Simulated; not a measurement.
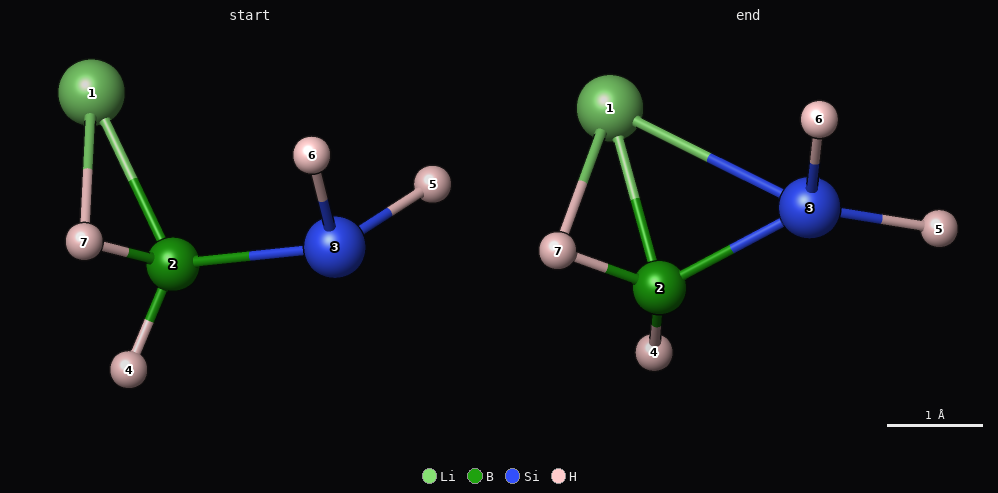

The structure of LiBSiH4 before (left) and after (right) a relaxation, at one scale.

A ball-and-stick model, seen at a tilt.

Method: RKS PBE-D4/def2-SVP.

Input
```yaml
crystal:
  periodic: [false, false, false]
  atoms:
    - {symbol: Li, position_ang: [-2.432697, -1.399870, -0.162904]}
    - {symbol: B, position_ang: [-0.293922, -1.140016, 0.146120]}
    - {symbol: Si, position_ang: [0.464411, 0.707720, -0.049597]}
    - {symbol: H, position_ang: [0.484911, -2.016366, 0.433679]}
    - {symbol: H, position_ang: [0.100131, 1.235771, -1.405812]}
    - {symbol: H, position_ang: [-0.247356, 1.607133, 0.918060]}
    - {symbol: H, position_ang: [-0.743579, -1.327807, 1.187773]}
basis:
  gaussian: {orbitals: def2-SVP}
hamiltonian: {xc: pbe, dispersion: d4}
relax: {f_tol: 0.03, max_steps: 250}
```

Command:
```bash
dft run in.yaml --threads 2 --pin off --events-out ev --progress --plain --max-ram 4352MiB
```

Question: Describe what moved and what it gained.

Answer: The atom that moves furthest after the best rigid fit is H4 (0.69 Å). Largest moves by element: H 0.69 Å, Si 0.52 Å, Li 0.43 Å, B 0.42 Å. Some distances before and after: Li1–Si3 3.584 → 2.728 Å, B2–Si3 2.007 → 1.873 Å, B2–H7 1.150 → 1.241 Å, Li1–H7 2.164 → 2.079 Å. Bond angles that change, for instance: H4–B2–H7 85.3° → 117.5°, Li1–B2–Si3 117.9° → 85.7°, Li1–B2–H4 125.5° → 99.0°. Over 7 geometry steps the energy falls by 48.3 kcal/mol. The largest force component goes from 2.4 to 0.009 eV/Å. Cost: 11 s on 2 threads of Arm Neoverse V1 (shared host).
